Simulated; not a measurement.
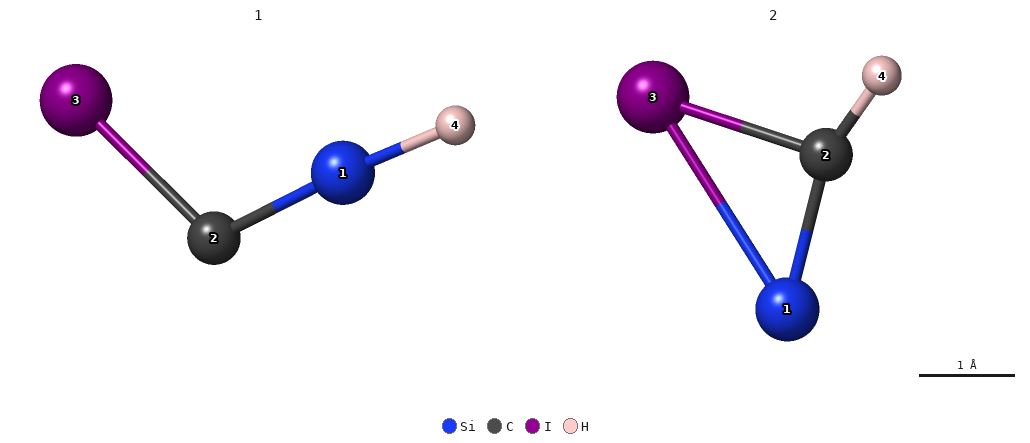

Two geometries of CHISi, drawn at one scale. One is the start of a relaxation, the other its converged end. A ball-and-stick model, seen at a tilt.

Theory: RKS PBE0-D4/def2-TZVP. Settings: force threshold 0.005 eV/Å; at most 200 steps.

Which one is relaxed?

Structure 2 is the relaxed one. Si1 moves most after the best rigid fit: 1.68 Å. Largest moves by element: Si 1.68 Å, C 1.48 Å, H 1.19 Å, I 0.75 Å. Some distances before and after: C2–H4 3.179 → 1.079 Å, Si1–H4 1.459 → 2.730 Å, Si1–I3 3.311 → 2.746 Å, C2–I3 2.193 → 2.174 Å. New bonds form: C2–H4 (3.18 → 1.08 Å). Bonds break: Si1–H4 (1.46 → 2.73 Å). Bond angles that change, for instance: Si1–C2–I3 115.0° → 89.4°. After 29 accepted moves (30 points after the start) the energy has fallen by 3.141 eV. The largest force component goes from 2.2 to 0.00065 eV/Å. The line search rejected the trial step at point 19 of the run, counted from 0.

Time and hardware: the PBE0-D4/def2-TZVP relaxation behind this (4 atoms in its input) needed 65 s of wall time on 2 threads of Arm Neoverse V2. The command was `dft run in.yaml --threads 2 --pin off --events-out ev --progress --plain --max-ram 4352MiB`. The host was shared, and the program was a development build.
